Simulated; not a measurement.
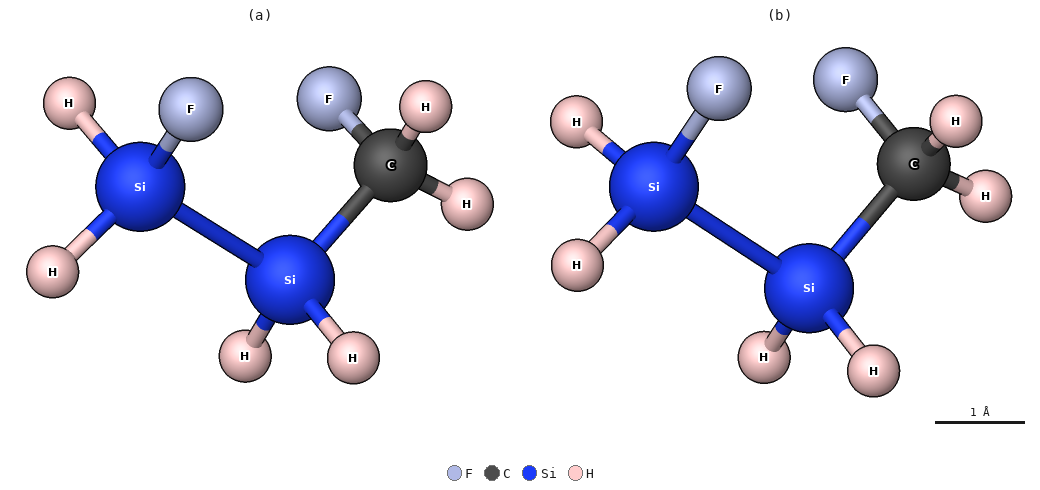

The structure of CH$_{6}$F$_{2}$Si$_{2}$ (coarse preliminary run) before (left) and after (right) a relaxation, at one scale.

A ball-and-stick model, seen at a tilt.

The start comes from a force field.

Method: RKS PBE-D4/def2-SVP. Settings: force threshold 0.03 eV/Å; at most 200 steps.

**What changed between the two?**

The atom that moves furthest after the best rigid fit is an F atom (0.37 Å). By element the largest moves are F 0.37 Å, H 0.28 Å, Si 0.12 Å, C 0.07 Å. Some distances before and after: F–Si 1.546 → 1.651 Å, C–Si 1.821 → 1.920 Å, C–F 1.326 → 1.398 Å, H–Si 1.572 → 1.504 Å. Bond angles that change, for instance: Si–Si–H 105.7° → 112.2°, Si–Si–F 111.7° → 105.4°, Si–C–H 114.1° → 110.0°. Over 11 accepted moves (13 points after the start) the energy falls by 55.5 kJ/mol. Largest force component: 3.8 eV/Å at the start, 0.023 eV/Å at the end. The line search rejected the trial steps at points 3, 10 of the run, counted from 0. The forces were under the threshold at step 5 (counted from 0), but the run went on from there. The run took 13 s on 4 threads of Arm Neoverse V2, on a shared host.
